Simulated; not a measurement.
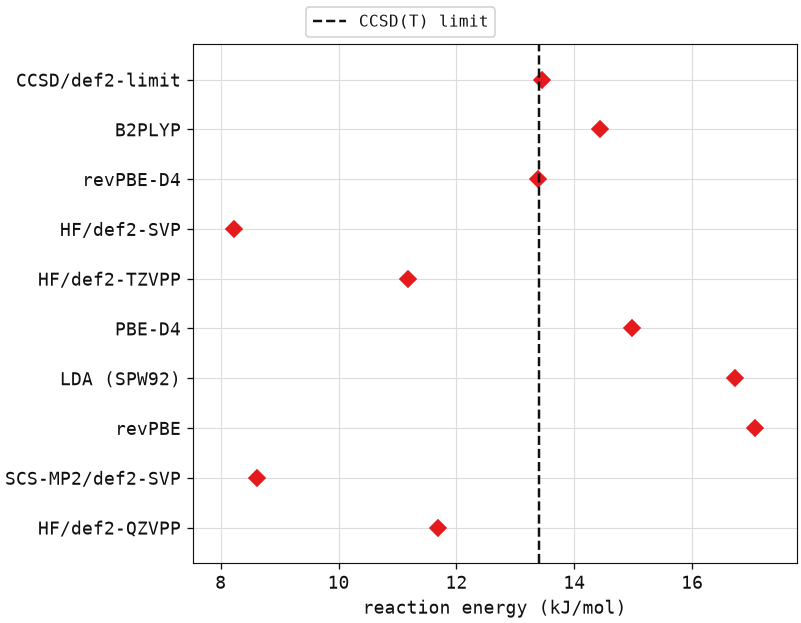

Electronic reaction energy of Al₂BH₄OF (F[B]([AlH2])[O][AlH2]) + Si₂H₅OF (O[SiH](F)[SiH3]) → AlBH₂F₂ (F[B](F)[AlH2]) + AlSi₂H₇O₂ (O[SiH]([SiH3])[O][AlH2]) (SMILES in brackets) at several levels (functionals in def2-TZVPP unless a basis is named), isolated molecules at PBE0-D4 triple-zeta geometries, minima by their frequencies, no zero-point or thermal terms. The line is frozen-core CCSD(T) at the basis limit (MP2 extrapolated from triple and quadruple zeta, plus CCSD(T) less MP2 in a smaller set). B2PLYP holds a correlation term that converges slowly with the basis, so part of the distance to the limit is basis error. No dispersion term is added to B2PLYP and revPBE. The distance of HF/def2-SVP and SCS-MP2/def2-SVP to the limit includes basis error.

### What range do the values span, the line included?

From 8.2 kJ/mol (HF/def2-SVP) to 17.1 kJ/mol (revPBE).

### What do zero-point energy and temperature add?

Zero-point change −0.2 kJ/mol; at 298.15 K and 1 bar the CCSD(T) limit plus thermal terms gives an enthalpy of reaction of 13.4 and a free energy of 12.8 kJ/mol (harmonic PBE0-D4 modes, ideal gas).

Known limits of this run: one conformer of each flexible molecule.
